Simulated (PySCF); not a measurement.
## NMR shielding calculation, with input and output: C$_{6}$H$_{11}$NSi

- system: C$_{6}$H$_{11}$NSi, SMILES C#C[Si@@H](C=C)NCC
- method: GIAO PBE0/pcSseg-1 NMR shielding, non-relativistic, gas phase (PySCF 2.14.0)

Some settings of this run were made unusual or wrong on purpose. The geometry comes from this level: MMFF94s.

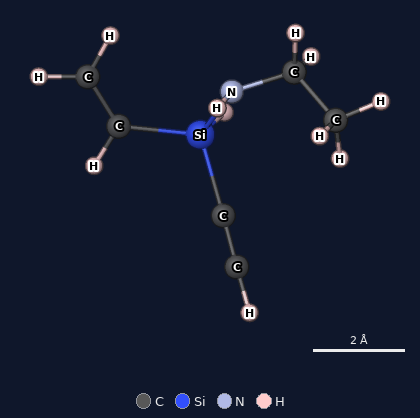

**Figure 1.** The input geometry (ball-and-stick view, seen at a tilt). Bond lengths as drawn: C–C 1.19 to 1.52 Å, C–H 1.07 to 1.10 Å, C–N 1.45 Å, C–Si 1.82 to 1.88 Å, H–N 1.02 Å, H–Si 1.48 Å and N–Si 1.71 Å.

Input file
```
{"job": {"xc": "PBE0", "basis": "pcSseg-1", "kind": "nmr", "pop": false}, "charge": 0, "multiplicity": 1}
C     -0.388400     3.124500    -0.076600
C      0.062500     2.042800    -0.287700
Si     0.797200     0.334600    -0.580400
C      2.523800     0.251400     0.002800
C      3.163400    -0.844900     0.472100
N     -0.132800    -0.815400     0.270000
C     -1.433300    -1.340200    -0.103300
C     -2.580200    -0.416100     0.279900
H     -0.805700     4.090000     0.104700
H      0.716000    -0.019000    -2.012700
H      3.044100     1.191600    -0.033300
H      2.678300    -1.819200     0.525700
H      4.193500    -0.781200     0.801000
H     -0.126400    -0.550700     1.251400
H     -1.575600    -2.285900     0.429900
H     -1.477100    -1.579200    -1.157500
H     -3.540700    -0.907300     0.063800
H     -2.559200     0.507700    -0.293500
H     -2.569200    -0.174100     1.349100
```

The first line tells a small driver script what to run in PySCF; the rest is the geometry in Å.

Machine: 1 CPU thread, shared host.

Command:
```bash
OMP_NUM_THREADS=1 python <driver script> task.json out
```

The program's output
```
coarse grid: 16024 points
cycle   1  E = -578.7854887659  dE =  7.702e-01  |g| = 5.674e-01  |ddm| = 3.907e+00
cycle   2  E = -578.7686224485  dE =  1.687e-02  |g| = 6.346e-01  |ddm| = 1.144e+00
cycle   3  E = -578.8625524978  dE = -9.393e-02  |g| = 1.277e-01  |ddm| = 6.144e-01
cycle   4  E = -578.8659045032  dE = -3.352e-03  |g| = 5.039e-02  |ddm| = 1.251e-01
cycle   5  E = -578.8664534364  dE = -5.489e-04  |g| = 2.105e-02  |ddm| = 4.665e-02
cycle   6  E = -578.8665570449  dE = -1.036e-04  |g| = 3.561e-03  |ddm| = 1.803e-02
cycle   7  E = -578.8665598751  dE = -2.830e-06  |g| = 6.717e-04  |ddm| = 3.705e-03
final grid: 149264 points
cycle   8  E = -578.9138768832  dE = -3.790e-05  |g| = 8.777e-03  |ddm| = 2.936e-02
cycle   9  E = -578.9138705915  dE =  6.292e-06  |g| = 1.025e-02  |ddm| = 1.577e-02
cycle  10  E = -578.9138962399  dE = -2.565e-05  |g| = 1.116e-03  |ddm| = 8.765e-03
cycle  11  E = -578.9138965137  dE = -2.738e-07  |g| = 3.045e-04  |ddm| = 1.136e-03
cycle  12  E = -578.9138965323  dE = -1.868e-08  |g| = 1.098e-04  |ddm| = 2.653e-04
cycle  13  E = -578.9138965349  dE = -2.591e-09  |g| = 4.533e-05  |ddm| = 1.046e-04
cycle  14  E = -578.9138965354  dE = -4.422e-10  |g| = 1.461e-05  |ddm| = 3.703e-05
```

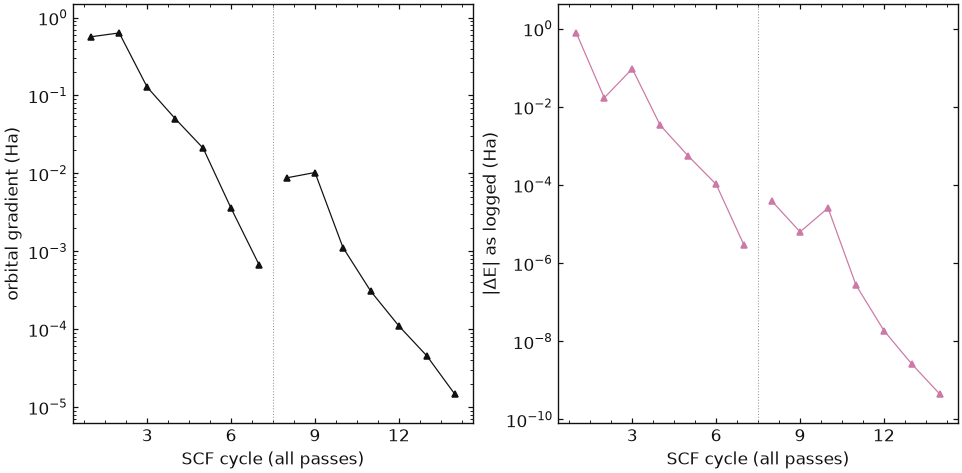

**Figure 2.** Convergence of the self-consistent field: orbital gradient and size of the energy change against the SCF cycle. The dotted line marks the change from a coarse to the final integration grid. The first 7 cycles use a coarse grid, the final grid takes over at cycle 8, and the field converges after 14 cycles in all.

```
converged SCF energy = -578.9138965354

GIAO shielding tensors (ppm)
atom      isotropic    diamagn.    paramagn.     s11        s22        s33       span
  0 C       88.558     262.226    -173.667      6.745     14.603    244.326    237.582
  1 C       94.134     264.132    -169.998     -9.966      3.244    289.124    299.090
  2 Si     397.814     883.897    -486.083    358.245    393.543    441.653     83.407
  3 C       42.580     263.451    -220.871    -75.912     31.094    172.558    248.470
  4 C       35.696     252.094    -216.398    -99.083     34.199    171.972    271.055
  5 N      215.632     326.842    -111.210    180.713    222.812    243.372     62.660
  6 C      143.755     241.098     -97.343    120.105    139.808    171.351     51.246
  7 C      163.298     247.552     -84.253    145.871    161.421    182.603     36.732
  8 H       29.432      33.338      -3.906     24.443     24.812     39.041     14.599
  9 H       26.650      30.456      -3.806     24.393     24.792     30.763      6.370
 10 H       25.346      30.145      -4.799     22.232     25.131     28.675      6.443
 11 H       24.722      31.662      -6.941     20.470     24.009     29.686      9.216
 12 H       24.825      26.706      -1.881     21.184     24.547     28.744      7.561
 13 H       31.991      36.873      -4.881     24.902     32.143     38.929     14.026
 14 H       28.397      29.244      -0.847     21.981     28.081     35.129     13.148
 15 H       28.972      30.379      -1.407     24.686     28.395     33.835      9.149
 16 H       30.370      27.558       2.812     26.179     27.270     37.661     11.482
 17 H       29.798      31.073      -1.275     25.469     29.533     34.391      8.923
 18 H       30.465      30.465       0.000     27.489     28.826     35.079      7.589
```

What the run reported

| quantity | value |
| --- | --- |
| outcome | converged |
| total energy | −578.913897 hartree |
| HOMO | −6.79 eV |
| LUMO | −0.74 eV |
| dipole moment | 0.99 D |
| isotropic shielding, C | 35.7 to 163.3 ppm |
| isotropic shielding, Si | 397.8 ppm |
| isotropic shielding, N | 215.6 ppm |
| isotropic shielding, H | 24.7 to 32.0 ppm |
| wall time | 23 s |
| peak memory | 0.91 GiB |

Some settings of this run were drawn to be unusual or wrong. It converged; results that depend on the unusual settings are not reference values.

Hardware used: one thread of Arm Neoverse V2. The machine was shared with other jobs.
